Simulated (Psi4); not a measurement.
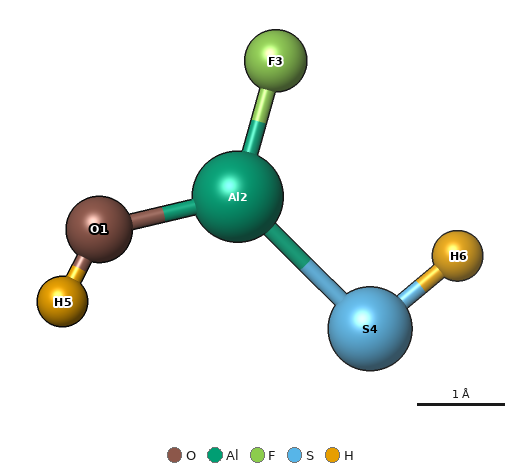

The structure as given in the input (ball-and-stick view, seen at a tilt; atoms are numbered from 1 in the order of the input). Sticks mark near contacts. Bond lengths as drawn: Al–F 1.63 Å, Al–O 1.67 Å, Al–S 2.18 Å, H–O 0.94 Å and H–S 1.33 Å.

Run report: AlH2SOF, single-point calculation

System: AlH2SOF, SMILES [OH][Al]([F])[SH].
Method: SCS-MP2/aug-cc-pVDZ, RHF (Psi4 1.11).

The geometry was optimised with hf/6-31G**.

Input file (input.in)
```
memory 1600 MB

molecule {
  O
  Al 1 r2
  F 2 r3 1 a3
  S 2 r4 3 a4 1 d4
  H 1 r5 2 a5 3 d5
  H 4 r6 2 a6 3 d6

  r2 = 1.672563
  r3 = 1.631034
  a3 = 118.95903
  r4 = 2.1806
  a4 = 118.46481
  d4 = 179.99456
  r5 = 0.938339
  a5 = 130.52726
  d5 = -179.84957
  r6 = 1.329432
  a6 = 96.30405
  d6 = -0.00106
  units angstrom
}

set basis aug-cc-pVDZ
set freeze_core true

e_tot, wfn = energy("scs-mp2", return_wfn=True)
```

Launched with:
```bash
psi4 -i input.in -o input.out -n 1
```

The program's output
```
Psi4 1.11 release

   => Loading Basis Set <=

    Name: AUG-CC-PVDZ
    Role: ORBITAL
    Keyword: BASIS

         ---------------------------------------------------------
                                   SCF
                              RHF Reference
                        1 Threads,   1525 MiB Core
         ---------------------------------------------------------

  ==> Geometry <==

    Molecular point group: c1
    Full point group: C1

    Geometry (in Angstrom), charge = 0, multiplicity = 1:

       Center              X                  Y                   Z               Mass
    ------------   -----------------  -----------------  -----------------  -----------------
         O            0.000043898626    -0.350293090430    -1.942180657108    15.994914619570
         AL           0.000043898626    -0.350293090430    -0.269617657108    26.981538530000
         F            0.000043898626    -1.777392633437     0.520103055235    18.998403162730
         S           -0.000138111479     1.487247279807     0.904461435041    31.972071174400
         H            0.001916477180     0.362933004440    -2.551922495895     1.007825032230
         H           -0.000234539382     0.898794471453     2.096565761711     1.007825032230

  Running in c1 symmetry.

  Rotational constants: A =      0.21677  B =      0.10293  C =      0.06979 [cm^-1]
  Rotational constants: A =   6498.67799  B =   3085.83393  C =   2092.31745 [MHz]
  Nuclear repulsion =  200.478639675950177

  Charge       = 0
  Multiplicity = 1
  Electrons    = 48
  Nalpha       = 24
  Nbeta        = 24

  ==> Algorithm <==

  SCF Algorithm Type is PK.
  DIIS enabled.
  MOM disabled.
  Fractional occupation disabled.
  Guess Type is SAD.
  Energy threshold   = 1.00e-08
  Density threshold  = 1.00e-08
  Integral threshold = 1.00e-12

  ==> Primary Basis <==

  Basis Set: AUG-CC-PVDZ
    Blend: AUG-CC-PVDZ
    Number of shells: 50
    Number of basis functions: 118
    Number of Cartesian functions: 126
    Spherical Harmonics?: true
    Max angular momentum: 2

  ==> Integral Setup <==

  Using in-core PK algorithm.
   Calculation information:
      Number of atoms:                   6
      Number of AO shells:              50
      Number of primitives:            170
      Number of atomic orbitals:       126
      Number of basis functions:       118

      Integral cutoff                 1.00e-12
      Number of threads:                 1

  Performing in-core PK
  Using 49301462 doubles for integral storage.
  We computed 798206 shell quartets total.
  Whereas there are 813450 unique shell quartets.

  ==> DiskJK: Disk-Based J/K Matrices <==

    J tasked:                  Yes
    K tasked:                  Yes
    wK tasked:                  No
    Memory [MiB]:             1144
    Schwarz Cutoff:          1E-12

  Minimum eigenvalue in the overlap matrix is 2.6169849052E-04.
  Reciprocal condition number of the overlap matrix is 3.6347596519E-05.
    Using symmetric orthogonalization.

  ==> Pre-Iterations <==

  SCF Guess: Superposition of Atomic Densities via on-the-fly atomic UHF (no occupation information).

   -------------------------
    Irrep   Nso     Nmo
   -------------------------
     A        118     118
   -------------------------
    Total     118     118
   -------------------------

  ==> Iterations <==

                        Total Energy        Delta E     RMS |[F,P]|

   @RHF iter SAD:  -813.89428090005731   -8.13894e+02   0.00000e+00
   @RHF iter   1:  -814.96251615427843   -1.06824e+00   5.52749e-03 ADIIS/DIIS
   @RHF iter   2:  -815.06640265438614   -1.03887e-01   3.72086e-03 ADIIS/DIIS
   @RHF iter   3:  -815.13176677150716   -6.53641e-02   2.86629e-04 ADIIS/DIIS
   @RHF iter   4:  -815.13276057676637   -9.93805e-04   9.78973e-05 DIIS
   @RHF iter   5:  -815.13289936029253   -1.38784e-04   2.93190e-05 DIIS
   @RHF iter   6:  -815.13291384202341   -1.44817e-05   1.14212e-05 DIIS
   @RHF iter   7:  -815.13291549559972   -1.65358e-06   2.38463e-06 DIIS
   @RHF iter   8:  -815.13291559271283   -9.71131e-08   5.24876e-07 DIIS
   @RHF iter   9:  -815.13291559854565   -5.83282e-09   1.30698e-07 DIIS
   @RHF iter  10:  -815.13291559888717   -3.41515e-10   3.31347e-08 DIIS
   @RHF iter  11:  -815.13291559891377   -2.66027e-11   9.29565e-09 DIIS
  Energy and wave function converged.

  ==> Post-Iterations <==

    Orbital Energies [Eh]
    ---------------------

    Doubly Occupied:

       1A    -91.960480     2A    -58.537129     3A    -26.277769
       4A    -20.568078     5A     -8.965083     6A     -6.647043
       7A     -6.645771     8A     -6.644119     9A     -4.948245
      10A     -3.264522    11A     -3.263464    12A     -3.263189
      13A     -1.558034    14A     -1.336287    15A     -0.969975
      16A     -0.729109    17A     -0.677354    18A     -0.634939
      19A     -0.633716    20A     -0.578811    21A     -0.532703
      22A     -0.523311    23A     -0.454163    24A     -0.396928

    Virtual:

      25A      0.024826    26A      0.034021    27A      0.035132
      28A      0.040069    29A      0.068669    30A      0.078742
      31A      0.110884    32A      0.114681    33A      0.119409
      34A      0.138092    35A      0.139177    36A      0.159358
      37A      0.161769    38A      0.176688    39A      0.187607
      40A      0.199794    41A      0.207949    42A      0.228902
      43A      0.244261    44A      0.257226    45A      0.265105
      46A      0.282503    47A      0.310940    48A      0.339804
      49A      0.345494    50A      0.365512    51A      0.373411
      52A      0.378447    53A      0.391013    54A      0.419598
      55A      0.438426    56A      0.447373    57A      0.455709
      58A      0.477728    59A      0.492244    60A      0.514122
      61A      0.522416    62A      0.527602    63A      0.554296
      64A      0.589025    65A      0.597962    66A      0.641501
      67A      0.646255    68A      0.675279    69A      0.692777
      70A      0.733999    71A      0.742855    72A      0.856350
      73A      0.893444    74A      0.943603    75A      0.968323
      76A      1.015400    77A      1.041098    78A      1.121301
      79A      1.153924    80A      1.166674    81A      1.199240
      82A      1.201705    83A      1.210046    84A      1.224253
      85A      1.237473    86A      1.290712    87A      1.408635
      88A      1.411056    89A      1.465667    90A      1.536015
      91A      1.548053    92A      1.558008    93A      1.592600
      94A      1.712144    95A      1.737496    96A      1.789609
      97A      1.832202    98A      1.887060    99A      1.982191
     100A      2.098899   101A      2.163957   102A      2.217981
     103A      2.297981   104A      2.404546   105A      2.453059
     106A      2.729573   107A      3.016973   108A      3.112983
     109A      3.660373   110A      3.700011   111A      3.736669
     112A      3.768505   113A      4.301539   114A      4.923989
     115A      4.956995   116A      5.013155   117A      5.067077
     118A      5.136330

    Final Occupation by Irrep:
              A
    DOCC [    24 ]
    NA   [    24 ]
    NB   [    24 ]

  @RHF Final Energy:  -815.13291559891377

   => Energetics <=

    Nuclear Repulsion Energy =            200.4786396759501770
    One-Electron Energy =               -1531.2026642367595741
    Two-Electron Energy =                 515.5911089618955430
    Total Energy =                       -815.1329155989137689

Computation Completed

Properties will be evaluated at   0.000000,   0.000000,   0.000000 [a0]

Properties computed using the SCF density matrix

 Multipole Moments:

 ------------------------------------------------------------------------------------
     Multipole            Electronic (a.u.)      Nuclear  (a.u.)        Total (a.u.)
 ------------------------------------------------------------------------------------

 L = 1.  Multiply by 2.5417464519 to convert [e a0] to [Debye]
 Dipole X            :         -0.0002912            0.0014912            0.0012000
 Dipole Y            :         -2.6667344            3.2219743            0.5552398
 Dipole Z            :          0.4432690           -0.6529402           -0.2096712
 Magnitude           :                                                    0.5935105

 ------------------------------------------------------------------------------------

	total time  =          9 seconds =       0.15 minutes
 MINTS: Wrapper to libmints.

   Calculation information:
      Number of threads:                 1
      Number of atoms:                   6
      Number of AO shells:              50
      Number of SO shells:              50
      Number of primitives:            170
      Number of atomic orbitals:       126
      Number of basis functions:       118

      Number of irreps:                  1
      Integral cutoff                 1.00e-12
      Number of functions per irrep: [ 118 ]

 OEINTS: Overlap, kinetic, potential, dipole, and quadrupole integrals
         stored in file 35.

      Computing two-electron integrals...done
      Computed 20897579 non-zero two-electron integrals.
        Stored in file 33.

  Module OCC Options:
  ----------------------------------------------------------------------------
  ACTIVE                        => (empty)
  BASIS_RELATIVISTIC            => (empty)
  BENCH                         => (empty)
  CACHELEVEL                    => (empty)
  CCL_ENERGY                    => (empty)
  CC_MAXITER                    => (empty)
  CC_TYPE                       => (empty)
  CEPA_OS_SCALE                 => (empty)
  CEPA_SOS_SCALE                => (empty)
  CEPA_SS_SCALE                 => (empty)
  CEPA_TYPE                     => (empty)
  CI_TYPE                       => (empty)
  CUBEPROP_BASIS_FUNCTIONS      => (empty)
  CUBEPROP_FILEPATH             => (empty)
  CUBEPROP_ISOCONTOUR_THRESHOLD => (empty)
  CUBEPROP_ORBITALS             => (empty)
  CUBEPROP_TASKS                => (empty)
  CUBIC_BASIS_TOLERANCE         => (empty)
  CUBIC_BLOCK_MAX_POINTS        => (empty)
  CUBIC_GRID_OVERAGE            => (empty)
  CUBIC_GRID_SPACING            => (empty)
  CUTOFF                        => (empty)
  DDX                           => (empty)
  DEBUG                         => (empty)
  DERTYPE                       => (empty)
  DF_BASIS_CC                   => (empty)
  DIE_IF_NOT_CONVERGED          => (empty)
  DIIS_MAX_VECS                 => (empty)
  DIIS_MIN_VECS                 => (empty)
  DKH_ORDER                     => (empty)
  DOCC                          => (empty)
  DO_DIIS                       => (empty)
  DO_LEVEL_SHIFT                => (empty)
  DO_SCS                        => (empty)
  DO_SOS                        => (empty)
  E3_SCALE                      => (empty)
  EA_POLES                      => (empty)
  EKT_EA                        => (empty)
  EKT_IP                        => (empty)
  EP_EA_POLES                   => (empty)
  EP_IP_POLES                   => (empty)
  EP_MAXITER                    => (empty)
  EXTERNAL_POTENTIAL_SYMMETRY   => (empty)
  E_CONVERGENCE                 => 1e-06           !
  FREEZE_CORE                   => TRUE            !
  FREEZE_CORE_POLICY            => (empty)
  FROZEN_DOCC                   => (empty)
  FROZEN_UOCC                   => (empty)
  INTEGRAL_PACKAGE              => (empty)
  IP_POLES                      => (empty)
  LEVEL_SHIFT                   => (empty)
  LITERAL_CFOUR                 => (empty)
  LS_THC_BASIS_TOLERANCE        => (empty)
  LS_THC_DF                     => (empty)
  LS_THC_PRUNING_SCHEME         => (empty)
  LS_THC_RADIAL_POINTS          => (empty)
  LS_THC_SPHERICAL_POINTS       => (empty)
  LS_THC_S_EPSILON              => (empty)
  LS_THC_WEIGHTS_TOLERANCE      => (empty)
  MAT_NUM_COLUMN_PRINT          => (empty)
  MAX_MOGRAD_CONVERGENCE        => (empty)
  MAX_RADIAL_MOMENT             => (empty)
  MBIS_D_CONVERGENCE            => (empty)
  MBIS_MAXITER                  => (empty)
  MBIS_PRUNING_SCHEME           => (empty)
  MBIS_RADIAL_POINTS            => (empty)
  MBIS_SPHERICAL_POINTS         => (empty)
  MOGRAD_DAMPING                => (empty)
  MOLDEN_WITH_VIRTUAL           => (empty)
  MO_MAXITER                    => (empty)
  MO_READ                       => (empty)
  MO_STEP_MAX                   => (empty)
  MO_WRITE                      => (empty)
  MP2_OS_SCALE                  => (empty)
  MP2_SOS_SCALE                 => (empty)
  MP2_SOS_SCALE2                => (empty)
  MP2_SS_SCALE                  => (empty)
  MP2_TYPE                      => (empty)
  MP_TYPE                       => (empty)
  NAT_ORBS                      => (empty)
  NUM_FROZEN_DOCC               => (empty)
  NUM_FROZEN_UOCC               => (empty)
  NUM_GPUS                      => (empty)
  OCC_ORBS_PRINT                => (empty)
  OEPROP                        => (empty)
  OPT_METHOD                    => (empty)
  ORBITAL_OPTIMIZER_PACKAGE     => (empty)
  ORB_OPT                       => FALSE           !
  ORB_RESP_SOLVER               => (empty)
  ORTH_TYPE                     => (empty)
  OS_SCALE                      => (empty)
  PARENT_SYMMETRY               => (empty)
  PCG_BETA_TYPE                 => (empty)
  PCG_CONVERGENCE               => (empty)
  PCG_MAXITER                   => (empty)
  PCM                           => (empty)
  PE                            => (empty)
  PRINT                         => (empty)
  PRINT_NOONS                   => (empty)
  PROPERTIES                    => (empty)
  PROPERTIES_ORIGIN             => (empty)
  PUREAM                        => (empty)
  QC_MODULE                     => (empty)
  RAS1                          => (empty)
  RAS2                          => (empty)
  RAS3                          => (empty)
  RAS4                          => (empty)
  RELATIVISTIC                  => (empty)
  RELAXED                       => (empty)
  REMP_A                        => (empty)
  RESTRICTED_DOCC               => (empty)
  RESTRICTED_UOCC               => (empty)
  RMS_MOGRAD_CONVERGENCE        => (empty)
  R_CONVERGENCE                 => (empty)
  SCF_TYPE                      => (empty)
  SCREENING                     => (empty)
  SCS_TYPE                      => (empty)
  SOCC                          => (empty)
  SOS_TYPE                      => (empty)
  SPIN_SCALE_TYPE               => SCS             !
  SS_SCALE                      => (empty)
  SYMMETRIZE                    => (empty)
  TPDM_ABCD_TYPE                => (empty)
  WFN                           => (empty)
  WFN_TYPE                      => OMP2            !
  WRITER_FILE_LABEL             => (empty)
  ZORA_BASIS_TOLERANCE          => (empty)
  ZORA_NR_DEBUG                 => (empty)
  ZORA_PRUNING_SCHEME           => (empty)
  ZORA_RADIAL_POINTS            => (empty)
  ZORA_SPHERICAL_POINTS         => (empty)

 ==============================================================================
 ==============================================================================
 ==============================================================================

                             MP2

 ==============================================================================
 ==============================================================================
 ==============================================================================

	MO spaces per irreps...

	IRREP   FC    OCC   VIR  FV
	==============================
	   A    12    12    94    0
	==============================

	Memory is   1600 MB
	Cost of iabc is    152 MB
	Cost of abcd is    592 MB
	Switching to the incore algorithm for iabc..
	Switching to the incore algorithm for abcd..

	Computing MP2 energy using SCF MOs (Canonical MP2)...
	==============================================================================
	Nuclear Repulsion Energy (a.u.)    :   200.47863967595018
	SCF Energy (a.u.)                  :  -815.13291559891377
	REF Energy (a.u.)                  :  -815.13291559891377
	Alpha-Alpha Contribution (a.u.)    :    -0.08081445941620
	Alpha-Beta Contribution (a.u.)     :    -0.44868633742922
	Beta-Beta Contribution (a.u.)      :    -0.08081445941620
	Scaled_SS Correlation Energy (a.u.):    -0.05387630627746
	Scaled_OS Correlation Energy (a.u.):    -0.53842360491507
	SCS-MP2 Total Energy (a.u.)        :  -815.72521551010641
	SOS-MP2 Total Energy (a.u.)        :  -815.67133920382889
	SCSN-MP2 Total Energy (a.u.)       :  -815.41738249605874
	SCS-MP2-VDW Total Energy (a.u.)    :  -815.78804857023931
	SOS-PI-MP2 Total Energy (a.u.)     :  -815.76107647131471
	MP2 Correlation Energy (a.u.)      :    -0.61031525626162
	MP2 Total Energy (a.u.)            :  -815.74323085517540
	==============================================================================

	total time  =          3 seconds =       0.05 minutes

    Psi4 run time: 0:00:18.38
```

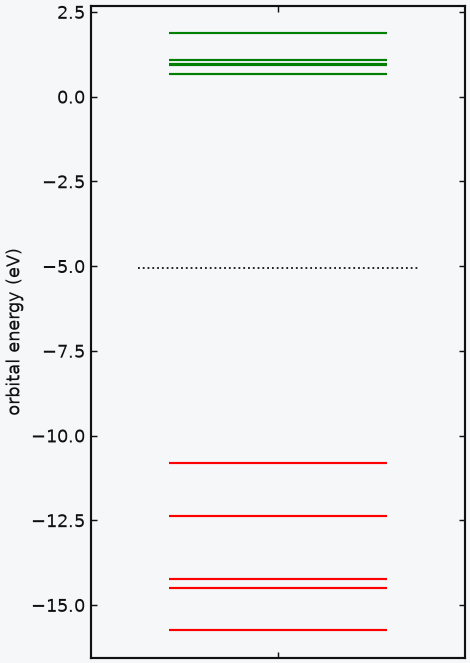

Orbital energies near the frontier (SCF reference); the dotted line parts filled from empty levels, and levels within 0.02 eV of each other stand side by side. Highest filled −10.80 eV, lowest empty 0.68 eV, 11.48 eV apart.

Summary

| quantity | value |
| --- | --- |
| outcome | converged |
| total energy | −815.725216 hartree |
| SCF energy | −815.132916 hartree |
| MP2 energy | −815.743231 hartree |
| correlation energy | −0.592300 hartree |
| basis functions | 118 |
| HOMO of the SCF reference | −10.80 eV |
| LUMO of the SCF reference | 0.68 eV |
| hardware | 1 thread of Intel Xeon (Granite Rapids), 192 GiB of memory available, shared host |
| wall time | 20 s |
| peak memory | 0.97 GiB |
